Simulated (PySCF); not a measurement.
## Excited-state calculation, with input and output: C3H2ClNO

- system: C3H2ClNO
- method: TDDFT PBE0/def2-SVPD, vertical, gas phase, core orbitals frozen in the response (PySCF 2.14.0)

The geometry comes from this level: GFN2-xTB, MD frame at 250 fs, 600 K. It belongs to a series of runs on one base structure; here: MD frame at 250 fs, 600 K.

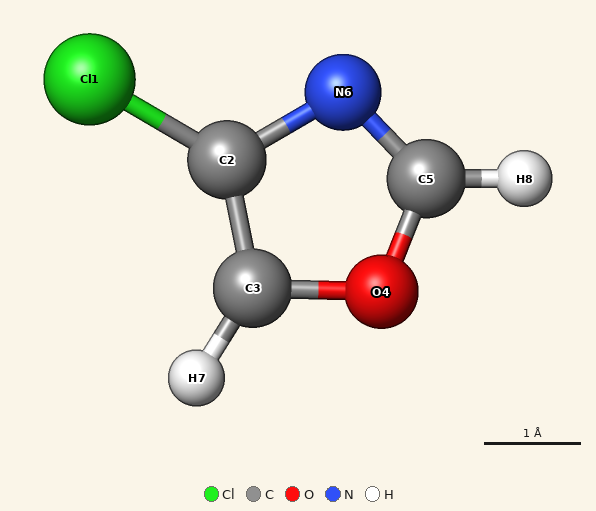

Figure 1. The structure as given in the input (ball-and-stick view, seen on its broad side; atoms are numbered from 1 in the order of the input). Bond lengths as drawn: C–C 1.38 Å, C–Cl 1.69 Å, C–H 1.03 to 1.11 Å, C–N 1.26 to 1.42 Å and C–O 1.31 to 1.35 Å.

## Results in brief

| quantity | value |
| --- | --- |
| outcome | converged |
| total energy | −704.925340 hartree |
| HOMO | −7.38 eV |
| LUMO | −0.59 eV |
| dipole moment | 2.41 D |
| mean polarisability | 55.41 a.u. |
| lowest excitation | 6.09 eV |
| hardware | 1 CPU thread, shared host |
| wall time | 35 s |
| peak memory | 0.65 GiB |

## Input file
```
{"job": {"kind": "uv", "xc": "PBE0", "basis": "def2-SVPD", "nstates": 5, "ntriplets": 0}, "charge": 0, "multiplicity": 1}
Cl     2.173300    -1.315900    -0.556100
C      0.694300    -0.594600    -0.154800
C      0.333800     0.738800    -0.160200
O     -0.821300     0.737100     0.547800
C     -1.184600    -0.493200     0.802800
N     -0.322100    -1.357200     0.488400
H      0.677000     1.662000    -0.676400
H     -2.106100    -0.545900     1.265900
```

The first line tells a small driver script what to run in PySCF; the rest is the geometry in Å.

Launch command:
```bash
OMP_NUM_THREADS=1 python <driver script> task.json out
```

## What the program printed
```
coarse grid: 8272 points
cycle   1  E = -704.8005274607  dE =  1.283e+00  |g| = 4.435e-01  |ddm| = 5.209e+00
cycle   2  E = -704.7623364446  dE =  3.819e-02  |g| = 6.392e-01  |ddm| = 2.066e+00
cycle   3  E = -704.8416682050  dE = -7.933e-02  |g| = 5.702e-02  |ddm| = 1.197e+00
cycle   4  E = -704.8420006715  dE = -3.325e-04  |g| = 4.396e-02  |ddm| = 1.549e-01
cycle   5  E = -704.8424500022  dE = -4.493e-04  |g| = 1.021e-02  |ddm| = 8.975e-02
cycle   6  E = -704.8424696824  dE = -1.968e-05  |g| = 3.809e-03  |ddm| = 2.716e-02
cycle   7  E = -704.8424731340  dE = -3.452e-06  |g| = 7.495e-04  |ddm| = 8.343e-03
final grid: 78320 points
cycle   8  E = -704.9253251237  dE = -1.182e-05  |g| = 8.722e-03  |ddm| = 5.922e-02
cycle   9  E = -704.9252924924  dE =  3.263e-05  |g| = 1.550e-02  |ddm| = 3.153e-02
cycle  10  E = -704.9253394923  dE = -4.700e-05  |g| = 1.716e-03  |ddm| = 2.092e-02
cycle  11  E = -704.9253401936  dE = -7.013e-07  |g| = 3.259e-04  |ddm| = 3.064e-03
cycle  12  E = -704.9253402179  dE = -2.437e-08  |g| = 8.374e-05  |ddm| = 8.176e-04
cycle  13  E = -704.9253402195  dE = -1.568e-09  |g| = 2.688e-05  |ddm| = 1.842e-04
cycle  14  E = -704.9253402197  dE = -1.819e-10  |g| = 7.973e-06  |ddm| = 5.166e-05
```

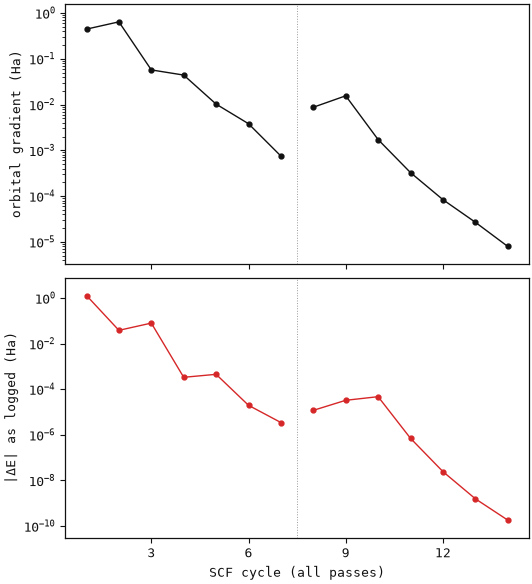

Figure 2. Convergence of the self-consistent field: orbital gradient and size of the energy change against the SCF cycle. The dotted line marks the change from a coarse to the final integration grid. The first 7 cycles use a coarse grid, the final grid takes over at cycle 8, and the field converges after 14 cycles in all.

```
converged SCF energy = -704.9253402197

Static polarisability (au): isotropic 55.411, principal 37.069 57.085 72.078

Singlet excitations
state   eV       nm        f      main configurations
  1   6.0943    203.4   0.08516   H->L 0.91
  2   6.5856    188.3   0.03578   H->L+1 0.69, H-1->L 0.18
  3   6.6153    187.4   0.01288   H-1->L 0.77, H->L+1 0.13
  4   6.9573    178.2   0.02699   H->L+2 0.88
  5   7.1758    172.8   0.03918   H->L+3 0.80, H-2->L 0.11
```

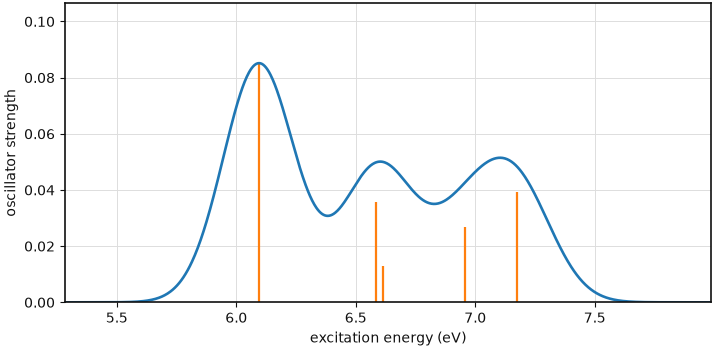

Figure 3. Computed excitations as sticks (degenerate states added up, dark ones marked on the axis), with a Gaussian envelope of 0.35 eV full width at half maximum, scaled to the tallest. Of the 5 states the lowest lies at 6.09 eV (f = 0.085); the strongest line is at 6.09 eV, or 203 nm (f = 0.085).

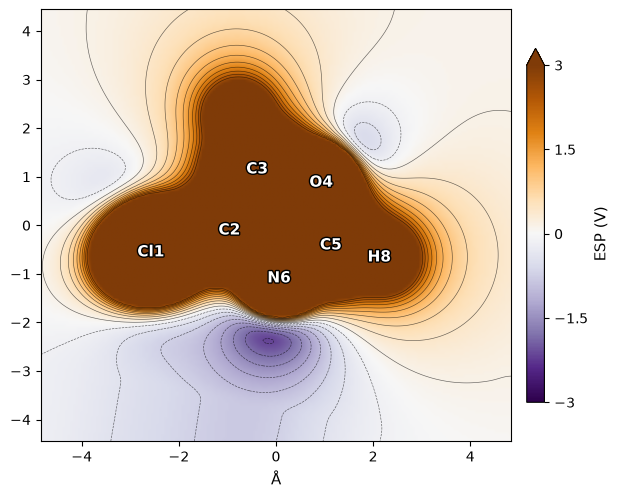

Figure 4. Electrostatic potential on the plane of atoms N6, C5 and H8. The section cuts through Cl, C, O, N and H sites.

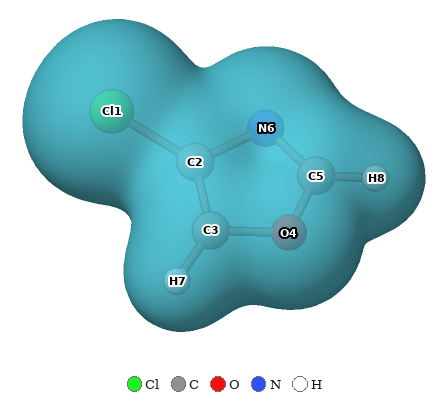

Figure 5. Isosurface of the total electron density at 0.05 e/Å³ (cyan), seen at a tilt. At this value the surface is in one piece. On the grid the lowest density along these lines, outside the cores, is 2.7 e/Å³ (C–N, 1.26 Å), 2.1 e/Å³ (C–O, 1.31 Å), 2.1 e/Å³ (C–C, 1.38 Å) and 1.5 e/Å³ (C–Cl, 1.69 Å).

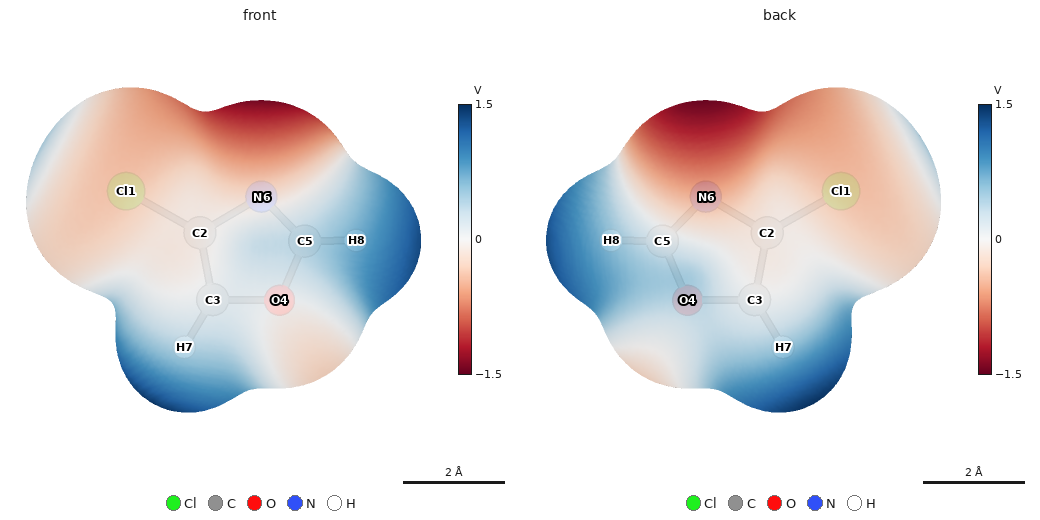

Figure 6. The molecular electrostatic potential painted on the density surface at 0.001 e/bohr³, seen face on and from behind; red is negative and blue positive. Its dipole moment is 2.41 D.

Hardware used: one thread of Intel Xeon at 2.5 GHz. The machine was shared with other jobs.
